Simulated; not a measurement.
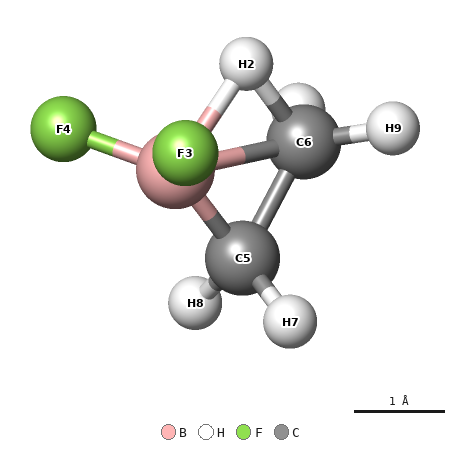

C2H5BF2 (started from a transition state, displaced along its imaginary mode), before the relaxation. A ball-and-stick model, seen at a tilt.

All numbers below come from RKS PBE0-D4/def2-TZVP.

Input
```yaml
crystal:
  periodic: [false, false, false]
  atoms:
    - {symbol: B, position_ang: [-0.380589, 0.411225, -0.681042]}
    - {symbol: H, position_ang: [-1.160197, -0.508641, 0.161725]}
    - {symbol: F, position_ang: [-0.620487, -0.251649, -1.916732]}
    - {symbol: F, position_ang: [-1.212590, 1.550476, -0.497380]}
    - {symbol: C, position_ang: [0.854103, 0.302437, -0.027791]}
    - {symbol: C, position_ang: [-0.077242, -0.592974, 0.720789]}
    - {symbol: H, position_ang: [1.651213, -0.181484, -0.620348]}
    - {symbol: H, position_ang: [1.190224, 1.221792, 0.484589]}
    - {symbol: H, position_ang: [0.107420, -1.674761, 0.637574]}
    - {symbol: H, position_ang: [-0.352055, -0.276421, 1.738414]}
basis:
  gaussian: {orbitals: def2-TZVP}
hamiltonian: {xc: pbe0, dispersion: d4}
relax: {f_tol: 0.005, max_steps: 200}
```

What does the optimiser find from here?

After 49 accepted moves (58 points after the start) the energy has fallen by 44.1 kcal/mol. Largest force component: 5.6 eV/Å at the start, 0.0032 eV/Å at the end. The line search rejected the trial steps at points 15, 18, 23, 31, 34, 37, 44, 47 and more of the run, counted from 0. The forces were under the threshold at step 10 (counted from 0), but the run went on from there. F3 moves most after the best rigid fit: 1.94 Å. By element the largest moves are F 1.94 Å, H 1.11 Å, B 0.61 Å, C 0.45 Å. Some distances before and after: B1–H2 1.471 → 2.885 Å, B1–C6 1.751 → 2.611 Å, B1–C5 1.401 → 1.558 Å, H2–C6 1.222 → 1.092 Å. Bonds break: B1–H2 (1.47 → 2.89 Å). Among the angles between lasting bonds that change: B1–C5–C6 74.4° → 115.9°, H7–C5–H8 113.2° → 103.9°, B1–C5–H7 114.8° → 107.2°.

Final geometry:

```xyz
10

B    -0.3823    0.8843   -1.0648
H    -0.9075   -1.3770    0.6482
F     0.0828    1.5485   -2.1113
F    -1.6761    1.0197   -0.8238
C     0.5519    0.0022   -0.1829
C    -0.1153   -0.7069    0.9884
H     1.0431   -0.7185   -0.8495
H     1.3730    0.6434    0.1629
H     0.6026   -1.3025    1.5557
H    -0.5723    0.0069    1.6769
```

After the run, drawn alike:

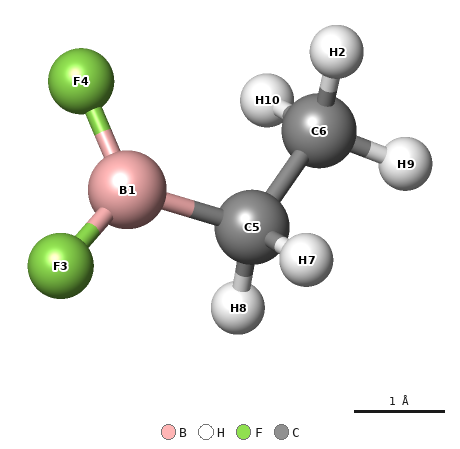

The PBE0-D4/def2-TZVP run behind this (10 atoms in its input) needed 2 min on 4 threads (processor not recorded). The program was a development build.
